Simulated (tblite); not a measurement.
# Frequency calculation, with input and output: C2H3F2

System: C2H3F2, multiplicity 2.
Method: GFN2-xTB harmonic vibrations, gas phase (tblite 0.8.0).

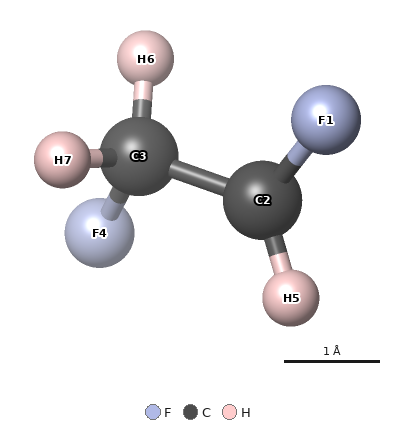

*The structure (ball-and-stick view, seen at a tilt; atoms are numbered from 1 in the order of the input).*

**Input file**
```
{"job": {"kind": "ir", "xc": "GFN2-xTB", "basis": "xTB"}, "charge": 0, "multiplicity": 2}
F      1.163387     1.141065    -0.785682
C      0.713342     0.120772    -0.041690
C     -0.740443     0.064607     0.197200
F     -1.090589    -1.165242     0.685075
H      1.453261    -0.356419     0.573562
H     -1.299844     0.229816    -0.733945
H     -1.085474     0.800700     0.948212
```

The first line tells a small driver script what to run in tblite; the rest is the geometry in Å.

Run as:
```bash
OMP_NUM_THREADS=1 python <driver script> task.json out
```

**The program's output**
```
mode    cm-1     km/mol
  1      30.6     12.20
  2     257.0     15.88
  3     366.2     40.09
  4     456.0      0.91
  5     914.7      2.64
  6    1041.4     60.44
  7    1088.6     39.37
  8    1136.8     39.57
  9    1159.4     22.44
 10    1245.2     44.37
 11    1336.2     28.24
 12    1403.3      9.04
 13    2774.6     16.09
 14    2902.0     13.06
 15    3136.8      7.57
ZPE 115.134  H(298)-E 130.658  G(298)-E 41.113 kJ/mol  S 300.34 J/(mol K)
```

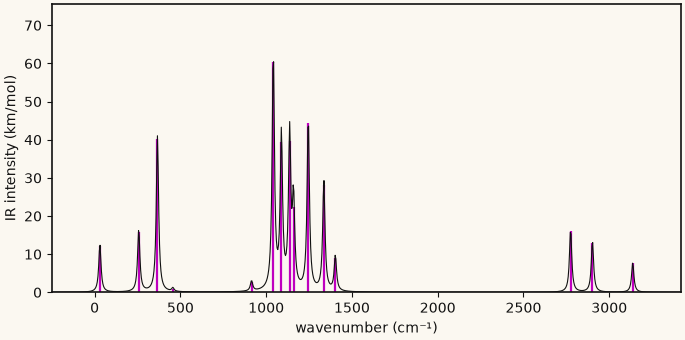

*Harmonic infrared spectrum, unscaled: sticks (degenerate modes added up, dark ones marked on the axis) with a Lorentzian envelope of 16 cm⁻¹ full width, scaled to the tallest stick.*

15 modes from 31 to 3137 cm⁻¹, none imaginary. The strongest line is at 1041 cm⁻¹ (60 km/mol). All modes, in cm⁻¹ (km/mol): 31 (12.2), 257 (15.9), 366 (40), 456 (0.9), 915 (2.6), 1041 (60), 1089 (39), 1137 (40), 1159 (22), 1245 (44), 1336 (28), 1403 (9.0), 2775 (16.1), 2902 (13.1), 3137 (7.6).

**Key numbers**

- outcome: converged
- total energy: −413.2148 eV
- zero-point energy: 27.5180 kcal/mol
- hardware: 1 CPU thread, shared host
- peak memory: 0.42 GiB

Cost: the GFN2-xTB harmonic vibrations run behind this (7 atoms in its input) took 0.13 s on one thread of Arm Neoverse V1. The machine was shared with other jobs, which can slow a run.
